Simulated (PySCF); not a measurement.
## Electronic structure of MoO4 (SMILES [O]=[Mo-2](=[O])(=[O])=[O]) (charge −2) in real space

```yaml
atoms:
  - { symbol: Mo, position_ang: [0.0146, -0.0221, -0.0125] }
  - { symbol: O, position_ang: [0.0273, -0.0409, 1.7533] }
  - { symbol: O, position_ang: [1.6754, -0.0433, -0.6121] }
  - { symbol: O, position_ang: [-0.7979, 1.4403, -0.5800] }
  - { symbol: O, position_ang: [-0.8447, -1.4445, -0.6108] }
```

Geometry: PBE0-D3(BJ)/def2-SVP.

Level of theory: PySCF, PBE0/x2c-SVPall-2c Mo:us-x2c-SVPall-2c, SCF density, gas phase, X2C.

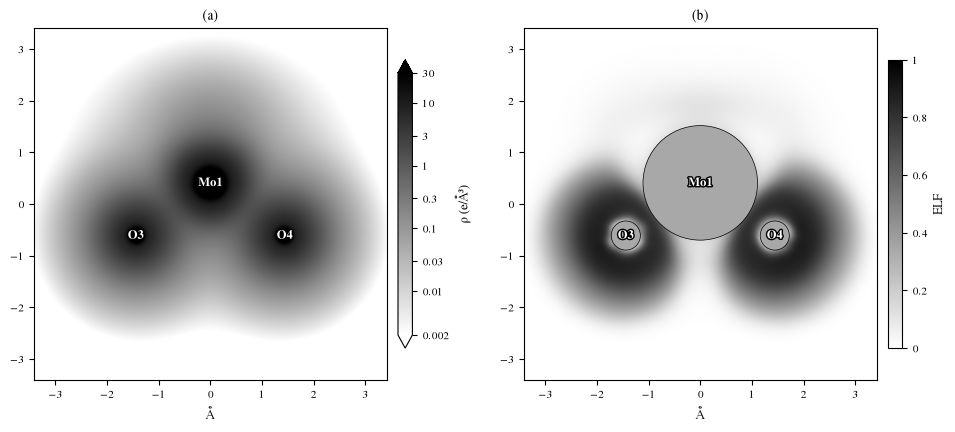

Figure 1. (a) electron density; (b) ELF on the plane of atoms O3, Mo1 and O4. Grey discs cover the atomic cores in the ELF map.

Describe what can be read from this map.

- The plane passes through Mo and O nuclei.
- Mo–O (1.77 Å): ρ is about 1.6 e/Å³ halfway; the ELF peaks at about 0.80 in the valence shell of O, 0.5 Å from its nucleus, and drops to about 0.35 between the two atoms.

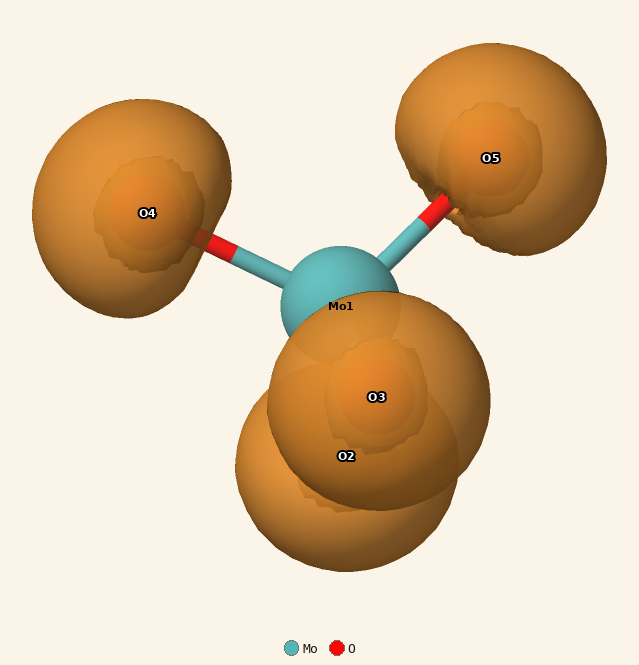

Figure 2. Isosurface of the ELF at 0.75 (orange), seen across its widest extent. Only the valence region is drawn (cores and ρ < 0.01 e/Å³ removed).

Where are the electrons localised?

At this value the surface marks out four regions wrapped around O (the valence shell of each).

Run time: the PySCF run behind this (5 atoms in its input) took 68 s of wall time on one thread of Arm Neoverse V1, with a peak memory of 0.9 GiB. The host was shared with other jobs, which can slow a run.
